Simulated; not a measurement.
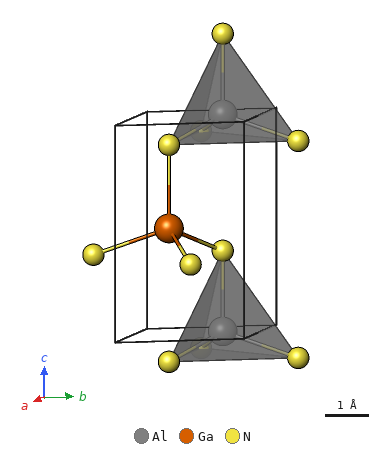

An orthographic polyhedral view of the structure, slightly off an axis. The box is the conventional unit cell; atoms on or close to its faces, edges and corners are drawn wherever they repeat. A few atoms beyond the faces are included.

AlGaN2, space group P3m1 (No. 156), a = 3.14 Å, b = 3.14 Å, c = 5.09 Å, α = 90.00°, β = 90.00°, γ = 120.00°.

Level of theory and settings: difference of finished runs, DFT, HSE06, plane waves, PAW, plane waves up to 420 eV.

What does the calculation say: metal or gapped?

Answer. An insulator at this level, with a gap of 4.21 eV.

The model was built from a structure type filled with these elements by a generator (whether the compound takes this form wasn't checked). Earlier steps of the study may have refined or changed the cell and positions. It went into a calculation with the program.
